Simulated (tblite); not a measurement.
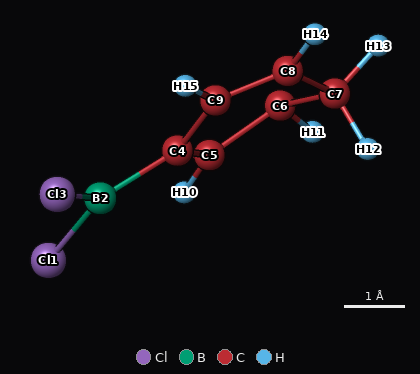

**Figure 1.** The starting structure (ball-and-stick view, seen at an oblique angle; atoms are numbered from 1 in the order of the input). Bond lengths as drawn: B–C 1.58 Å, B–Cl 1.84 to 1.86 Å, C–C 1.34 to 1.53 Å and C–H 1.08 to 1.12 Å.

# Run report: C₆H₆BCl₂, geometry relaxation

- system: C₆H₆BCl₂, multiplicity 2, SMILES ClB(Cl)C1=C[CH]CC=C1
- method: GFN2-xTB geometry optimisation, gas phase (tblite 0.8.0)

It belongs to a series of runs on one base structure; here: H added to aryl C.

### The input
```
{"job": {"kind": "relax", "xc": "GFN2-xTB", "basis": "xTB"}, "charge": 0, "multiplicity": 2}
Cl     3.620900    -1.263000    -0.428300
B      2.471100     0.203000    -0.461400
Cl     3.180900     1.815500    -0.999500
C      0.956200     0.075100    -0.041100
C      0.436900    -1.123300     0.329000
C     -0.987200    -1.221200     0.808900
C     -1.890500    -0.208500     0.098400
C     -1.239100     1.151100     0.070400
C      0.087700     1.263800    -0.044300
H      1.034700    -2.023400     0.319700
H     -1.371900    -2.256600     0.689900
H     -2.081500    -0.552700    -0.938200
H     -2.867600    -0.149000     0.646200
H     -1.863400     2.031800     0.063100
H      0.508500     2.265300    -0.134600
```

The first line tells a small driver script what to run in tblite; the rest is the geometry in Å.

Hardware: 1 CPU thread, shared host.

Run as:
```bash
OMP_NUM_THREADS=1 python <driver script> task.json out
```

### What the program printed
```
step      E/eV     max force
  0    -712.71633    4.896
  1    -713.35976    3.118
  2    -713.66432    2.831
  3    -713.84034    1.190
  4    -713.90484    0.546
  5    -713.93260    0.654
  6    -713.96718    0.632
  7    -713.99674    0.550
  8    -714.01791    0.404
  9    -714.03123    0.369
 10    -714.04091    0.367
 11    -714.04914    0.250
 12    -714.05492    0.159
 13    -714.05815    0.158
 14    -714.06088    0.167
 15    -714.06397    0.143
 16    -714.06692    0.135
 17    -714.06937    0.128
 18    -714.07177    0.154
 19    -714.07477    0.166
 20    -714.07802    0.182
 21    -714.08058    0.131
 22    -714.08245    0.125
 23    -714.08427    0.114
 24    -714.08656    0.118
 25    -714.08927    0.122
 26    -714.09180    0.112
 27    -714.09388    0.117
 28    -714.09590    0.106
 29    -714.09826    0.122
 30    -714.10069    0.127
 31    -714.10280    0.104
 32    -714.10463    0.096
 33    -714.10655    0.111
 34    -714.10871    0.124
 35    -714.11069    0.100
 36    -714.11232    0.113
 37    -714.11384    0.119
 38    -714.11517    0.144
 39    -714.11737    0.152
 40    -714.11947    0.137
 41    -714.12143    0.089
 42    -714.12246    0.118
 43    -714.12463    0.148
 44    -714.12646    0.165
 45    -714.12783    0.105
 46    -714.12845    0.055
 47    -714.12881    0.047
 48    -714.12915    0.057
 49    -714.12947    0.055
 50    -714.12975    0.046
 51    -714.13004    0.043
 52    -714.13035    0.047
 53    -714.13066    0.053
 54    -714.13093    0.044
 55    -714.13115    0.035
 56    -714.13131    0.034
 57    -714.13143    0.026
 58    -714.13150    0.021
 59    -714.13155    0.015
 60    -714.13159    0.016
 61    -714.13163    0.018
 62    -714.13166    0.012
 63    -714.13167    0.006
```

### Trajectory as extended XYZ (Å, eV, eV/Å), 15 of the 64 frames kept, from step=0 to step=63
```
15
Properties=species:S:1:pos:R:3:forces:R:3 step=0 energy=-712.71633
Cl    3.6209   -1.2630   -0.4283   -1.1260   1.4810  -0.0510
B     2.4711    0.2030   -0.4614    0.5080   0.0860  -0.1720
Cl    3.1809    1.8155   -0.9995   -0.6070  -1.5590   0.5000
C     0.9562    0.0751   -0.0411    1.4950   1.8970  -0.7650
C     0.4369   -1.1233    0.3290   -3.8660  -1.0850   1.8610
C    -0.9872   -1.2212    0.8089    2.4700  -0.5590  -4.1900
C    -1.8905   -0.2085    0.0984   -0.0290   0.2340   1.8830
C    -1.2391    1.1511    0.0704   -0.2670  -0.5870  -0.3120
C     0.0877    1.2638   -0.0443    0.4900  -0.2600   0.1680
H     1.0347   -2.0234    0.3197    0.0290   0.1560   0.3070
H    -1.3719   -2.2566    0.6899    0.2010   0.7680   0.9200
H    -2.0815   -0.5527   -0.9382    0.0110   0.0640   0.4300
H    -2.8676   -0.1490    0.6462    0.5850  -0.0630  -0.5800
H    -1.8634    2.0318    0.0631   -0.0920  -0.0860  -0.0410
H     0.5085    2.2653   -0.1346    0.1990  -0.4860   0.0420
15
Properties=species:S:1:pos:R:3:forces:R:3 step=4 energy=-713.90484
Cl    3.5396   -1.1609   -0.4320   -0.0390  -0.1070   0.0100
B     2.4748    0.2068   -0.4583   -0.4420   0.0470   0.2370
Cl    3.1446    1.7145   -0.9688    0.0770   0.1910  -0.0770
C     0.9947    0.1140   -0.0477   -0.1510   0.0050   0.1220
C     0.3904   -1.1186    0.3542    0.1370  -0.0570  -0.4910
C    -0.9369   -1.2637    0.5483    0.0940  -0.2030   0.0380
C    -1.8753   -0.1969    0.1480   -0.0720   0.1020  -0.4140
C    -1.2283    1.1327    0.0627    0.0160   0.0820   0.1250
C     0.1109    1.2458   -0.0409    0.1480   0.0750  -0.0630
H     1.0170   -1.9935    0.3648    0.2080  -0.0560   0.3830
H    -1.3660   -2.2275    0.7671    0.0290  -0.0720   0.1730
H    -2.0880   -0.5324   -0.8807   -0.3950   0.2520  -0.2810
H    -2.8470   -0.1599    0.6385    0.1070  -0.1240   0.3210
H    -1.8624    2.0114    0.0591    0.0810  -0.1340  -0.0240
H     0.5276    2.2362   -0.1362    0.2010  -0.0010  -0.0570
15
Properties=species:S:1:pos:R:3:forces:R:3 step=9 energy=-714.03123
Cl    3.4981   -1.1542   -0.4279    0.0070  -0.0700   0.0370
B     2.4457    0.2277   -0.4224    0.1500  -0.0120  -0.0540
Cl    3.1414    1.7230   -0.9708   -0.0300   0.0710   0.0420
C     0.9753    0.1138   -0.0414    0.0980  -0.1200  -0.1800
C     0.3914   -1.1516    0.2881    0.1050   0.1960   0.2940
C    -0.9347   -1.2953    0.4796   -0.0070  -0.0120  -0.0620
C    -1.8739   -0.2067    0.1027   -0.0170   0.0060  -0.1070
C    -1.2187    1.1298    0.0693    0.0510   0.0050  -0.1700
C     0.1203    1.2573   -0.0444   -0.1180  -0.1640   0.0170
H     1.0607   -1.9860    0.4565   -0.0370   0.0920  -0.0130
H    -1.3527   -2.2307    0.8154   -0.0410  -0.0540  -0.0720
H    -2.1893   -0.4579   -0.9327   -0.1360   0.1770   0.1550
H    -2.7917   -0.1913    0.6988    0.1110  -0.0570   0.0500
H    -1.8568    1.9981    0.0543   -0.0730   0.0350   0.0100
H     0.5803    2.2319   -0.1471   -0.0640  -0.0930   0.0550
15
Properties=species:S:1:pos:R:3:forces:R:3 step=14 energy=-714.06088
Cl    3.4956   -1.1682   -0.4189    0.0400   0.0450   0.0060
B     2.4589    0.2280   -0.4271    0.0580  -0.0160  -0.0580
Cl    3.1378    1.7405   -0.9608    0.0060  -0.0620   0.0540
C     0.9845    0.1060   -0.0624    0.0160   0.0170   0.0670
C     0.4016   -1.1397    0.3158   -0.0530  -0.0870  -0.0500
C    -0.9310   -1.3006    0.4512   -0.0350   0.0480  -0.0180
C    -1.8744   -0.2079    0.0846   -0.0190  -0.0510   0.0830
C    -1.2192    1.1265    0.0445   -0.0220  -0.0610   0.0250
C     0.1189    1.2406   -0.0560   -0.0180   0.0330  -0.0560
H     1.0700   -1.9699    0.4888    0.0080  -0.0050   0.0680
H    -1.3525   -2.2334    0.8038    0.0370   0.0710  -0.1460
H    -2.2558   -0.4096   -0.9316   -0.0720  -0.0620   0.0400
H    -2.7563   -0.2094    0.7321    0.0170   0.0330   0.0390
H    -1.8621    1.9940    0.0525    0.0280  -0.0010  -0.0310
H     0.5797    2.2112   -0.1385    0.0080   0.0990  -0.0240
15
Properties=species:S:1:pos:R:3:forces:R:3 step=18 energy=-714.07177
Cl    3.5124   -1.1664   -0.4133    0.0240   0.0010  -0.0140
B     2.4656    0.2197   -0.4395   -0.0150   0.0240   0.1130
Cl    3.1420    1.7370   -0.9426    0.0540   0.0210  -0.0180
C     0.9931    0.1076   -0.0570   -0.0230  -0.0090  -0.0750
C     0.4047   -1.1389    0.3160    0.0100   0.0450  -0.0040
C    -0.9290   -1.2933    0.4329    0.0030  -0.0680  -0.0140
C    -1.8819   -0.2091    0.0890    0.0070   0.0460  -0.0230
C    -1.2186    1.1181    0.0371    0.0140   0.0670  -0.0330
C     0.1192    1.2386   -0.0754    0.0270   0.0090   0.1140
H     1.0713   -1.9651    0.5200   -0.0330   0.0100  -0.0160
H    -1.3500   -2.2290    0.7575   -0.0400  -0.1460  -0.0290
H    -2.3054   -0.4084   -0.9119   -0.0200  -0.0600   0.0540
H    -2.7433   -0.2082    0.7643    0.0250   0.0380   0.0610
H    -1.8566    1.9878    0.0424   -0.0130   0.0440  -0.0290
H     0.5721    2.2178   -0.1414   -0.0190  -0.0230  -0.0870
15
Properties=species:S:1:pos:R:3:forces:R:3 step=22 energy=-714.08245
Cl    3.5338   -1.1610   -0.4107   -0.0500   0.0080   0.0170
B     2.4756    0.2195   -0.4251   -0.0230   0.0350   0.0470
Cl    3.1603    1.7360   -0.9265    0.0150   0.0210   0.0040
C     0.9959    0.1085   -0.0629   -0.0110   0.0240   0.1220
C     0.4027   -1.1359    0.3147   -0.0240  -0.0110   0.0170
C    -0.9320   -1.3013    0.4114   -0.0040  -0.0040   0.0030
C    -1.8870   -0.2060    0.0952    0.0240  -0.0220   0.0310
C    -1.2180    1.1203    0.0229   -0.0160  -0.0290   0.0020
C     0.1223    1.2406   -0.0724   -0.0360  -0.0180  -0.1160
H     1.0653   -1.9578    0.5456    0.0030  -0.0140  -0.1100
H    -1.3535   -2.2546    0.6963    0.0140   0.0190  -0.0120
H    -2.3623   -0.4235   -0.8769    0.0040   0.0330   0.0210
H    -2.7178   -0.1940    0.8121    0.0620   0.0310   0.0230
H    -1.8533    1.9942    0.0228    0.0090  -0.0200  -0.0270
H     0.5635    2.2231   -0.1685    0.0330  -0.0540  -0.0230
15
Properties=species:S:1:pos:R:3:forces:R:3 step=27 energy=-714.09388
Cl    3.5309   -1.1500   -0.3972   -0.0280  -0.0260   0.0540
B     2.4803    0.2353   -0.3850   -0.0130  -0.0200   0.0060
Cl    3.1820    1.7416   -0.9029   -0.0610   0.0090   0.0510
C     0.9977    0.1144   -0.0299    0.0140  -0.0090  -0.0860
C     0.3996   -1.1354    0.3194    0.0590  -0.0070  -0.0400
C    -0.9350   -1.3121    0.3865    0.0410   0.0350   0.0220
C    -1.8890   -0.2075    0.1117   -0.0120   0.0480   0.0210
C    -1.2212    1.1149    0.0011    0.0370   0.0280  -0.0400
C     0.1173    1.2354   -0.1037    0.0550   0.0180   0.1020
H     1.0632   -1.9604    0.5262    0.0320  -0.0710  -0.0560
H    -1.3536   -2.2793    0.6249    0.0000   0.0310   0.0100
H    -2.4279   -0.4232   -0.8257   -0.0180   0.0180   0.0260
H    -2.6662   -0.1684    0.8833   -0.0450  -0.0390   0.0400
H    -1.8508    1.9924   -0.0142   -0.0390  -0.0370  -0.0540
H     0.5682    2.2103   -0.2161   -0.0210   0.0230  -0.0550
15
Properties=species:S:1:pos:R:3:forces:R:3 step=32 energy=-714.10463
Cl    3.5182   -1.1525   -0.3631    0.0550  -0.0150   0.0430
B     2.4830    0.2419   -0.3526    0.0550  -0.0160  -0.0560
Cl    3.1777    1.7521   -0.8638    0.0050   0.0070   0.0490
C     1.0012    0.1164   -0.0201   -0.0090  -0.0110  -0.0050
C     0.4096   -1.1420    0.3061   -0.0520   0.0010  -0.0630
C    -0.9266   -1.3082    0.3802   -0.0490  -0.0290  -0.0270
C    -1.8868   -0.1989    0.1406   -0.0020  -0.0550   0.0020
C    -1.2172    1.1165   -0.0193   -0.0460  -0.0120   0.0830
C     0.1225    1.2373   -0.1063   -0.0490  -0.0100  -0.0680
H     1.0678   -1.9856    0.4676   -0.0270   0.0660  -0.0310
H    -1.3513   -2.2816    0.5767    0.0060   0.0000   0.0610
H    -2.4715   -0.4195   -0.7696    0.0180   0.0100   0.0530
H    -2.6368   -0.1562    0.9447    0.0750  -0.0010  -0.0190
H    -1.8613    1.9809   -0.0697    0.0150   0.0490  -0.0540
H     0.5670    2.2073   -0.2734    0.0040   0.0160   0.0320
15
Properties=species:S:1:pos:R:3:forces:R:3 step=36 energy=-714.11232
Cl    3.5284   -1.1576   -0.3176    0.0190   0.0840   0.0190
B     2.4924    0.2410   -0.3334   -0.0360   0.0080   0.0110
Cl    3.1814    1.7657   -0.8085    0.0520  -0.0500   0.0350
C     1.0024    0.1188   -0.0214   -0.0190  -0.0170  -0.0860
C     0.4069   -1.1436    0.2763   -0.0130  -0.0060  -0.0130
C    -0.9276   -1.3157    0.3516   -0.0290   0.0220   0.0420
C    -1.8860   -0.1976    0.1656   -0.0600   0.0290  -0.0020
C    -1.2210    1.1164   -0.0263    0.0160  -0.0200  -0.1100
C     0.1184    1.2352   -0.1288    0.0190  -0.0040  -0.0190
H     1.0656   -1.9868    0.4223    0.0160  -0.0130  -0.0370
H    -1.3492   -2.2920    0.5380   -0.0030  -0.0100   0.0390
H    -2.5353   -0.4084   -0.6990    0.0120   0.0010  -0.0070
H    -2.5797   -0.1480    1.0165    0.0110  -0.0070   0.0430
H    -1.8636    1.9788   -0.1380    0.0280  -0.0270   0.0520
H     0.5623    2.2017   -0.3193   -0.0140   0.0100   0.0330
15
Properties=species:S:1:pos:R:3:forces:R:3 step=40 energy=-714.11947
Cl    3.5432   -1.1428   -0.2711    0.0230   0.0050   0.0200
B     2.4935    0.2414   -0.3184   -0.0260   0.0030   0.0180
Cl    3.1969    1.7670   -0.7523    0.0560   0.0430   0.0060
C     0.9969    0.1143   -0.0466   -0.0160  -0.0010  -0.0180
C     0.3982   -1.1480    0.2434    0.0320  -0.0190  -0.0340
C    -0.9357   -1.3178    0.3427    0.0780  -0.0200  -0.0070
C    -1.8935   -0.1933    0.1874    0.1360  -0.0100  -0.0080
C    -1.2232    1.1111   -0.0530    0.0100   0.0110   0.0030
C     0.1160    1.2318   -0.1546   -0.0120  -0.0070  -0.0340
H     1.0650   -1.9898    0.3643   -0.0450  -0.0280  -0.0180
H    -1.3485   -2.2989    0.5290   -0.0320   0.0380   0.0380
H    -2.5775   -0.3997   -0.6445   -0.1090  -0.0530  -0.0460
H    -2.5312   -0.1419    1.0794   -0.0640   0.0720   0.0170
H    -1.8601    1.9740   -0.1819   -0.0250  -0.0060   0.0670
H     0.5558    2.2007   -0.3456   -0.0060  -0.0270  -0.0050
15
Properties=species:S:1:pos:R:3:forces:R:3 step=45 energy=-714.12783
Cl    3.5632   -1.1223   -0.2102   -0.0060  -0.0300   0.0170
B     2.4985    0.2479   -0.3047    0.0100   0.0090  -0.0070
Cl    3.2270    1.7778   -0.6885   -0.0190   0.0370   0.0100
C     0.9928    0.1071   -0.0891    0.0190   0.0010  -0.0080
C     0.3974   -1.1598    0.1906   -0.0260   0.0050  -0.0060
C    -0.9326   -1.3201    0.3415   -0.0580   0.0340  -0.0220
C    -1.8896   -0.1931    0.2054   -0.0960   0.0410  -0.0080
C    -1.2277    1.1066   -0.0735    0.0120  -0.0010  -0.0080
C     0.1103    1.2251   -0.1908    0.0230  -0.0110   0.0110
H     1.0536   -2.0129    0.2779    0.0230  -0.0040   0.0150
H    -1.3585   -2.2887    0.5588    0.0390  -0.0130  -0.0020
H    -2.6182   -0.4146   -0.5916    0.0370  -0.0110   0.0330
H    -2.5014   -0.1091    1.1182    0.0340  -0.0070  -0.0330
H    -1.8691    1.9682   -0.1936    0.0050  -0.0170   0.0540
H     0.5499    2.1959   -0.3721    0.0030  -0.0320  -0.0480
15
Properties=species:S:1:pos:R:3:forces:R:3 step=50 energy=-714.12975
Cl    3.5645   -1.1226   -0.1929   -0.0090   0.0190   0.0060
B     2.5020    0.2507   -0.2985    0.0080  -0.0040  -0.0010
Cl    3.2289    1.7878   -0.6693   -0.0300  -0.0290   0.0200
C     0.9947    0.1045   -0.0954    0.0000   0.0030  -0.0210
C     0.3939   -1.1606    0.1804    0.0170   0.0060   0.0030
C    -0.9370   -1.3181    0.3302    0.0230  -0.0180   0.0230
C    -1.8943   -0.1897    0.2085    0.0200  -0.0300   0.0040
C    -1.2271    1.1044   -0.0809   -0.0100  -0.0010   0.0180
C     0.1111    1.2202   -0.2008   -0.0130   0.0060  -0.0280
H     1.0511   -2.0138    0.2683   -0.0120  -0.0030   0.0080
H    -1.3527   -2.2902    0.5508   -0.0140  -0.0050  -0.0150
H    -2.6370   -0.4162   -0.5712    0.0070   0.0190  -0.0060
H    -2.4842   -0.1014    1.1335   -0.0010  -0.0040  -0.0010
H    -1.8689    1.9659   -0.1886    0.0070   0.0290   0.0150
H     0.5507    2.1871   -0.3959    0.0070   0.0140  -0.0250
15
Properties=species:S:1:pos:R:3:forces:R:3 step=54 energy=-714.13093
Cl    3.5658   -1.1179   -0.1691    0.0130  -0.0090   0.0030
B     2.5017    0.2501   -0.2927   -0.0110   0.0040  -0.0010
Cl    3.2236    1.7912   -0.6404    0.0160   0.0200  -0.0010
C     0.9929    0.1027   -0.1106   -0.0070  -0.0050  -0.0090
C     0.3933   -1.1614    0.1665   -0.0060  -0.0200   0.0210
C    -0.9356   -1.3193    0.3283   -0.0140  -0.0030  -0.0210
C    -1.8920   -0.1902    0.2169   -0.0100   0.0330   0.0090
C    -1.2275    1.1032   -0.0843    0.0140   0.0240   0.0140
C     0.1093    1.2178   -0.2200    0.0070   0.0010  -0.0190
H     1.0459   -2.0170    0.2505    0.0380  -0.0210   0.0060
H    -1.3506   -2.2924    0.5436   -0.0190  -0.0170   0.0020
H    -2.6482   -0.4134   -0.5505    0.0140   0.0030  -0.0110
H    -2.4681   -0.0969    1.1497   -0.0070  -0.0100   0.0140
H    -1.8654    1.9693   -0.1832   -0.0100  -0.0040   0.0050
H     0.5505    2.1821   -0.4268   -0.0160   0.0040  -0.0110
15
Properties=species:S:1:pos:R:3:forces:R:3 step=58 energy=-714.13150
Cl    3.5663   -1.1176   -0.1658    0.0030   0.0110   0.0000
B     2.5000    0.2497   -0.2942    0.0100   0.0000  -0.0060
Cl    3.2210    1.7937   -0.6365    0.0110  -0.0030   0.0000
C     0.9911    0.1001   -0.1171    0.0030  -0.0050   0.0080
C     0.3933   -1.1643    0.1682   -0.0010   0.0010  -0.0090
C    -0.9365   -1.3208    0.3267    0.0030  -0.0020   0.0030
C    -1.8910   -0.1882    0.2173    0.0090  -0.0140   0.0060
C    -1.2262    1.1061   -0.0798   -0.0050  -0.0080   0.0000
C     0.1094    1.2172   -0.2276   -0.0040  -0.0080   0.0100
H     1.0496   -2.0185    0.2559   -0.0060   0.0140   0.0000
H    -1.3530   -2.2939    0.5438   -0.0110   0.0170  -0.0050
H    -2.6435   -0.4098   -0.5543    0.0030   0.0090  -0.0060
H    -2.4694   -0.0998    1.1489   -0.0110  -0.0040   0.0100
H    -1.8650    1.9723   -0.1712   -0.0020   0.0000   0.0000
H     0.5494    2.1817   -0.4363   -0.0020  -0.0080  -0.0110
15
Properties=species:S:1:pos:R:3:forces:R:3 step=63 energy=-714.13167
Cl    3.5684   -1.1154   -0.1627    0.0040   0.0010  -0.0010
B     2.5010    0.2501   -0.2942   -0.0030   0.0020   0.0040
Cl    3.2233    1.7944   -0.6330    0.0030   0.0000  -0.0020
C     0.9915    0.0995   -0.1178   -0.0010   0.0010  -0.0020
C     0.3931   -1.1647    0.1662   -0.0010   0.0010   0.0040
C    -0.9366   -1.3208    0.3268   -0.0010   0.0020   0.0000
C    -1.8909   -0.1882    0.2204   -0.0020   0.0030  -0.0020
C    -1.2266    1.1056   -0.0784    0.0030   0.0010   0.0050
C     0.1088    1.2156   -0.2293    0.0020   0.0020  -0.0010
H     1.0498   -2.0182    0.2535   -0.0030  -0.0020  -0.0020
H    -1.3566   -2.2926    0.5411    0.0040  -0.0020   0.0020
H    -2.6424   -0.4077   -0.5527   -0.0050   0.0010   0.0010
H    -2.4699   -0.1007    1.1522   -0.0020  -0.0050  -0.0030
H    -1.8652    1.9721   -0.1698    0.0010  -0.0030   0.0000
H     0.5479    2.1791   -0.4442    0.0020   0.0000  -0.0020
```

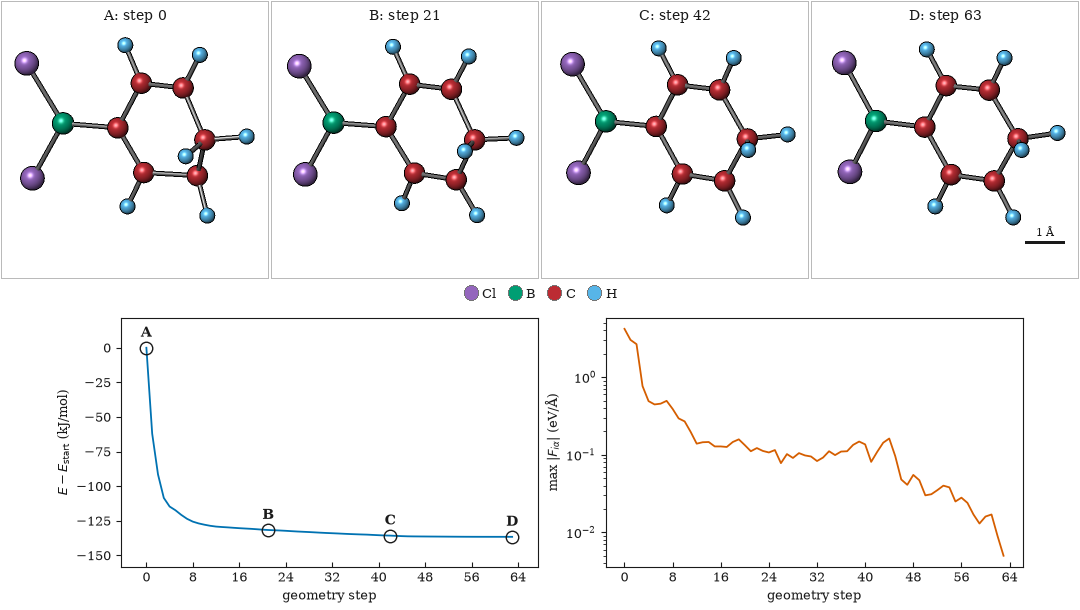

**Figure 2.** Frames of the relaxation (ball-and-stick view, seen at a tilt) above the curves, on which the letters mark them (steps are counted from 0).

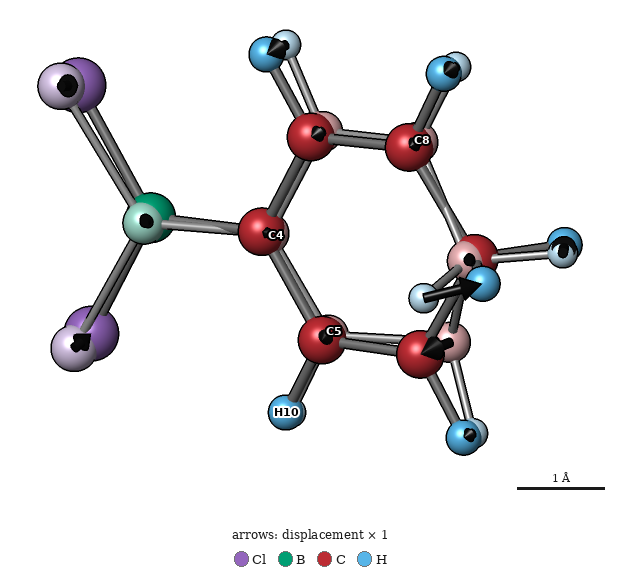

**Figure 3.** Start (faint) and end (solid) with the displacements as black arrows, at true length (ball-and-stick view, seen at a tilt). The two geometries are laid on each other by the best rigid fit. The energy falls by 136.6 kJ/mol in 63 geometry steps. The largest force component goes from 4.2 to 0.005 eV/Å. The atom that moves furthest after the best rigid fit is H12 (0.70 Å). By element the largest moves are H 0.70 Å, C 0.49 Å, Cl 0.36 Å, B 0.17 Å. Distances before and after: C5–C6 1.506 → 1.348 Å, Cl1–B2 1.863 → 1.738 Å, B2–Cl3 1.842 → 1.738 Å, C4–C5 1.358 → 1.427 Å. Among the angles that change: C5–C6–C7 111.5° → 122.5°, C5–C6–H11 110.7° → 120.7°, C7–C6–H11 111.2° → 116.8°. (Atoms are counted from 1 in the order of the input.)

### Key numbers

```tsv
quantity	value
outcome	converged
total energy	−714.1317 eV
peak memory	0.18 GiB
```

Run time: the GFN2-xTB geometry optimisation behind this (15 atoms in its input) needed 0.47 s of wall time on one thread of Arm Neoverse V2. The machine was shared with other jobs, which can slow a run.
